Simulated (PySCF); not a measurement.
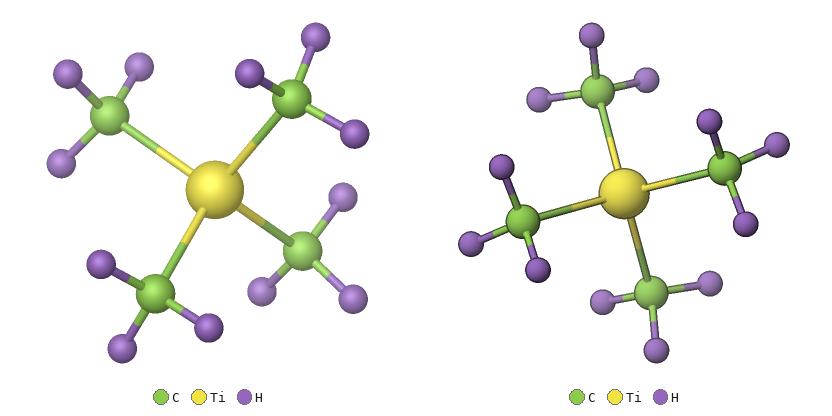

Two views of one molecule.

Charge 0, singlet. Computed geometry: GFN2-xTB optimisation. No frequency run is at hand to confirm it as a minimum.

Question: What is the molecular formula?

Answer: C₄H₁₂Ti, 17 atoms: 4 carbon, 12 hydrogen and 1 titanium.

Question: Count the bonded pairs by element.

Answer: 12 C–H, 4 C–Ti.

More results for the same structure follow; atom numbers are the same in all pictures, views and colours differ.

Bond orders

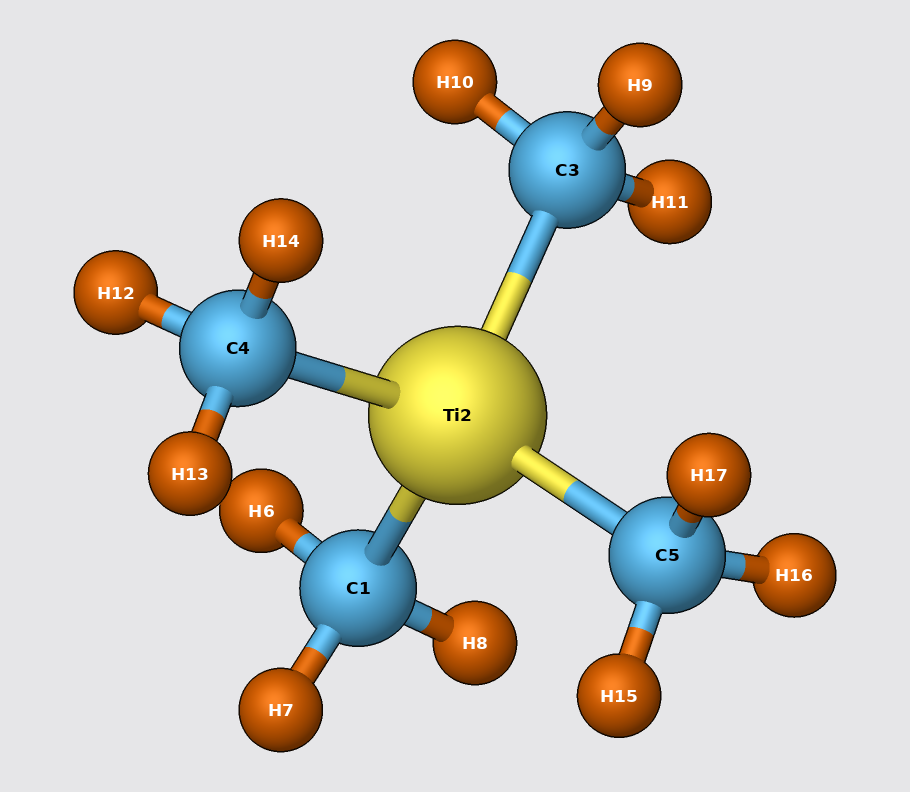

Every bond is drawn as one stick. No frequency run is at hand to confirm it as a minimum. Level of theory: PBE0/pcSseg-1 (PySCF 2.14.0).

List the Mayer bond orders of C1–Ti2, C1–H6 (one bond of each equivalent set).

```csv
bond,Mayer order,length (Å)
C1–Ti2,0.99,2.073
C1–H6,0.92,1.102
```

NMR shielding

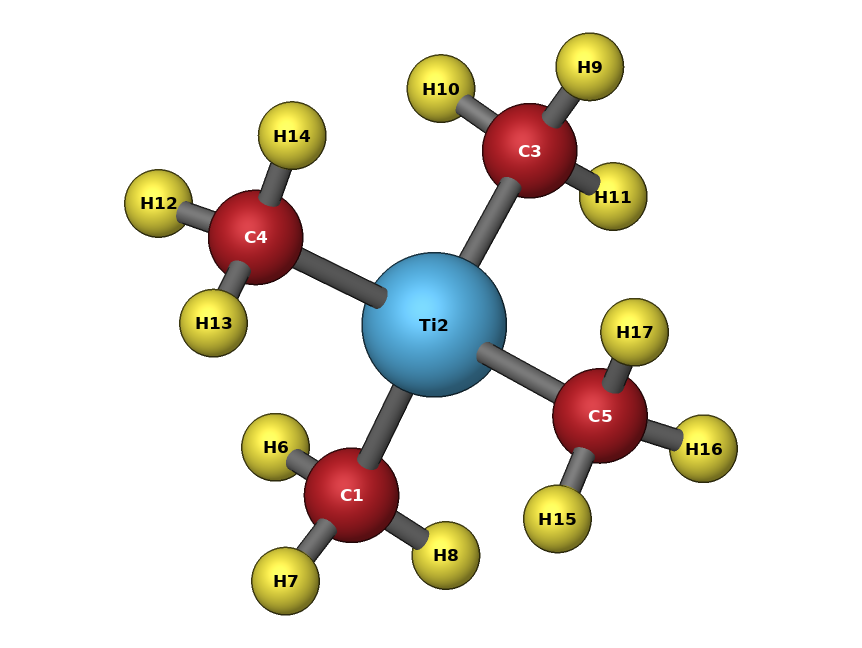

No frequency run is at hand to confirm it as a minimum. Method: GIAO PBE0/pcSseg-1 NMR shielding, non-relativistic, gas phase (PySCF 2.14.0). Principal shieldings σ11 ≤ σ22 ≤ σ33, span Ω = σ33 − σ11, skew κ = 3(σiso − σ22)/Ω.

Give the shielding tensors of the C atoms.

```csv
atom,σ11,σ22,σ33,σiso,Ω,κ
"C1, C3, C4…",85.7,85.9,176.5,116.0,90.8,1.00
```

Shieldings and span in ppm.

Electronic properties

No frequency run is at hand to confirm it as a minimum. Properties computed with PBE0/pcSseg-1, gas phase (PySCF 2.14.0).

Question: What is the dipole moment?

Answer: 0.00 D.

Question: What is the HOMO–LUMO gap?

Answer: 6.07 eV.

Question: Give the HOMO energy (Kohn–Sham orbital) at this level.

Answer: −7.69 eV.

Charges

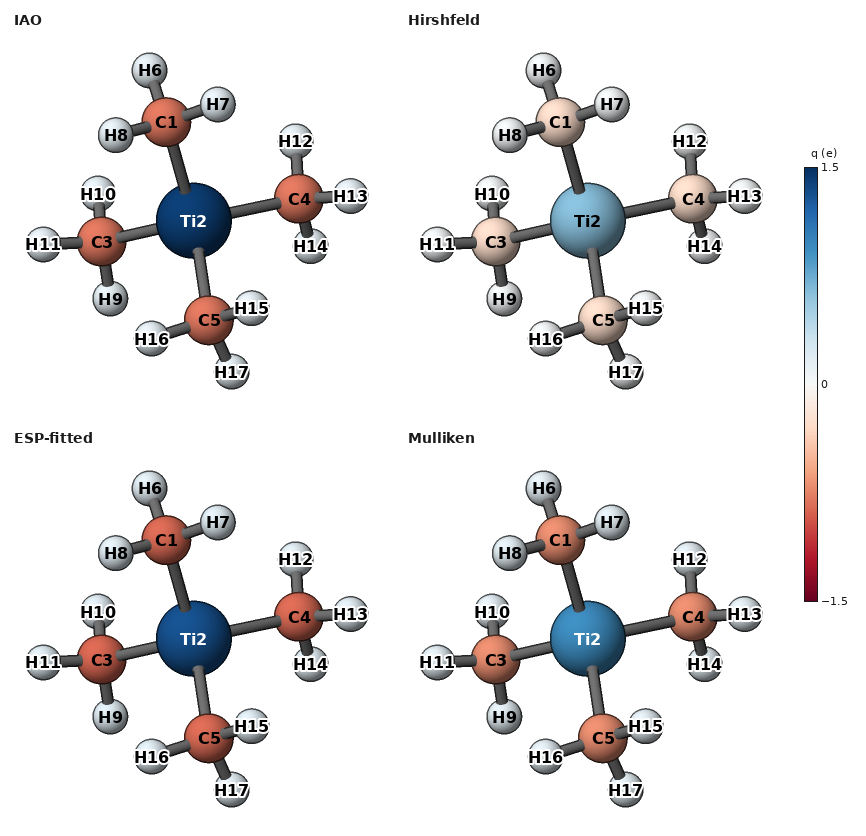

Atomic charges of one calculation by 4 schemes, on one colour scale. No frequency run is at hand to confirm it as a minimum. Method: PBE0/pcSseg-1 (PySCF 2.14.0).

List the charges (e), one line for each set of equivalent atoms.

| atom | IAO | Hirshfeld | ESP-fitted | Mulliken |
| --- | --- | --- | --- | --- |
| C1, C3, C4… | −0.79 | −0.27 | −0.85 | −0.69 |
| Ti2 | 1.41 | 0.64 | 1.30 | 0.94 |
| H6, H7, H8… | 0.15 | 0.04 | 0.18 | 0.15 |

Mulliken values depend strongly on the basis set and can even reverse the polarity of a bond. The geometry is semi-empirical. Around Ti such bond lengths and angles can be off by a tenth of an ångström or more and by several degrees, and values that hang on the shape move with them.

The PBE0/pcSseg-1 NMR shielding run behind this (17 atoms in its input) took 20 s of wall time on one thread (processor not recorded).
